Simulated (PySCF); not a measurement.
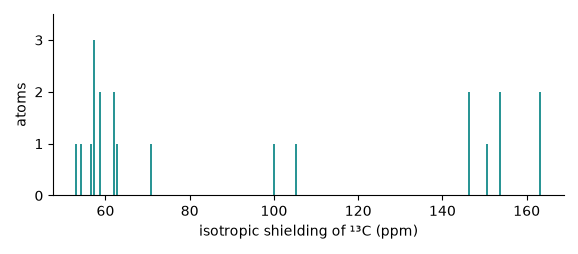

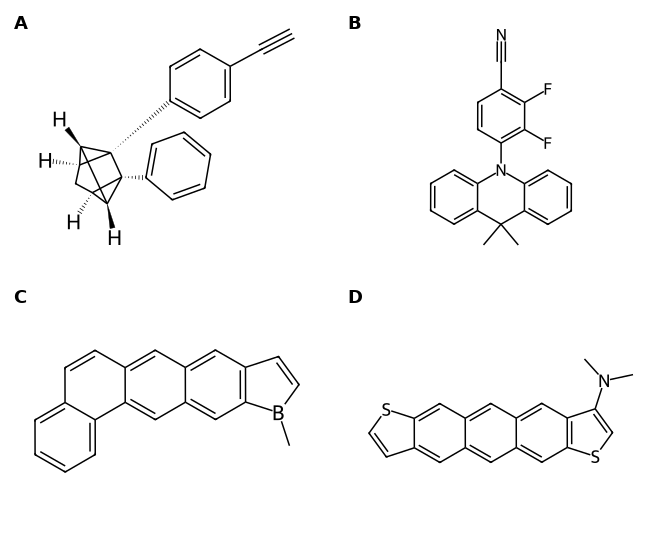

The sticks are computed shieldings of one of the molecules, for one fixed geometry (GFN2-xTB) with near-equal lines merged to their mean. Low shielding means a high chemical shift. Method: GIAO OPBE/pcSseg-1 NMR shielding, non-relativistic, gas phase (PySCF 2.14.0).

Question: Which molecule gives this pattern?

Answer: A, `C#Cc1ccc([C@@]23[C@@H]4[C@H]5[C@@H](C[C@@H]42)[C@]53c2ccccc2)cc1`. Its 21 C atoms give lines at 53.1, 54.2, 56.5, 57.4 (3 atoms), 58.6 (2 atoms), 62.0 (2 atoms), 62.8, 70.7, 100.0, 105.2, 146.3 (2 atoms), 150.7, 153.6 (2 atoms), 163.2 (2 atoms) ppm.

The geometry is semi-empirical. Around B such bond lengths and angles can be off by a tenth of an ångström or more and by several degrees, and values that hang on the shape move with them.

Cost: 4 timed runs behind this (OPBE/pcSseg-1 NMR shielding; inputs of 37 to 42 atoms) took 52 to 97 s of wall time each, on 1 to 2 threads of AMD EPYC 7R43 or Arm Neoverse N1. The hosts were shared with other jobs.
